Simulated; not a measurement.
ScPt$_{3}$

Input file:

```
crystal:
  lattice:
    - [3.9539979817, 0.0, 0.0]
    - [0.0, 3.9539979817, 0.0]
    - [0.0, 0.0, 3.9539979817]
  atoms:
    - { symbol: Sc, position: [0.0, 0.0, 0.0] }
    - { symbol: Pt, position: [0.0, 0.5, 0.5] }
    - { symbol: Pt, position: [0.5, 0.5, 0.0] }
    - { symbol: Pt, position: [0.5, 0.0, 0.5] }
basis:
  ecutwfc: 420
  ecutrho_ratio: 4
kpoints:
  mp_grid: { grid: [8, 8, 8] }
hamiltonian:
  xc: pbesol
scf:
  occupations: { method: gaussian, width: 0.05 }
output:
  forces: true
  stress: true
  eigenvalues: true
  eigenstates:
    nscf_kmesh: { grid: [12, 12, 12] }
    de_dk: true
    e_range: [-2.5, 2.5]
  write_density: true
  write_potential: true
  elf: true
  volumetric_format: npy
```

Run with:

```sh
dft run input.yaml --threads 4 --pin off --max-ram 9216MiB --backend cpu --events-out ev --progress --plain --runs-dir out
```

Below, planes, directions and counts refer to the conventional cell (a = 3.95 Å, b = 3.95 Å, c = 3.95 Å, α = 90.00°, β = 90.00°, γ = 90.00°).

Space group Pm-3m; started from the AuCu3 prototype; computed without spin polarisation.

These are results of DFT PBEsol, scalar-relativistic, plane waves, PAW, not measurements.

### What will maps of the valence pseudo-density and electron localisation function show?

Sc–Pt (2.80 Å): ρ is about 0.28 e/Å³ halfway, with its minimum of 0.24 e/Å³ about 1.2 Å from Sc; the ELF is about 0.25 at the midpoint; no localised pair shows between them.

### Does the calculation make it a metal, or give it a gap?

It is metallic or semimetallic at this level of theory: no gap opens.

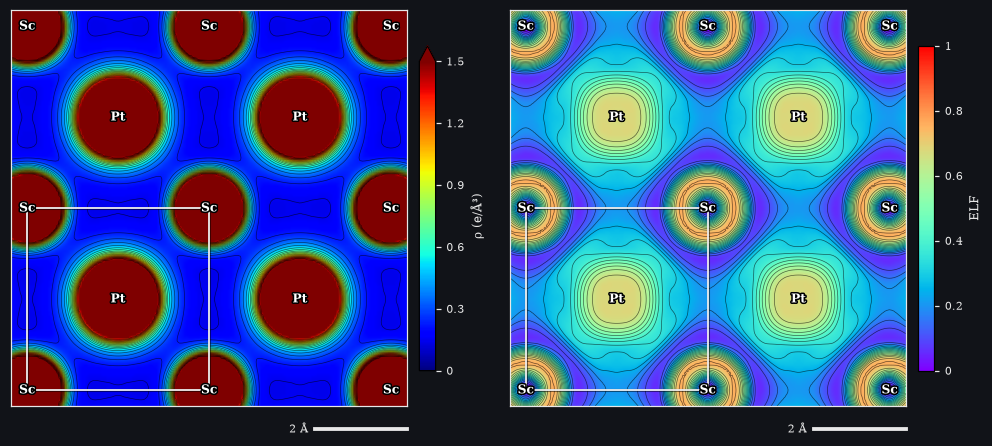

Computed valence pseudo-density and electron localisation function on the (010) plane of the conventional cell, in this order. 

Core electrons are frozen (PAW), and the valence fields are smoothed inside the atomic spheres.

The PBEsol single point behind this (4 atoms in its input) took 3.6 s of wall time on 4 threads of Arm Neoverse V1, with a peak memory of 0.43 GiB. The host was shared with other jobs. The program was a development build.
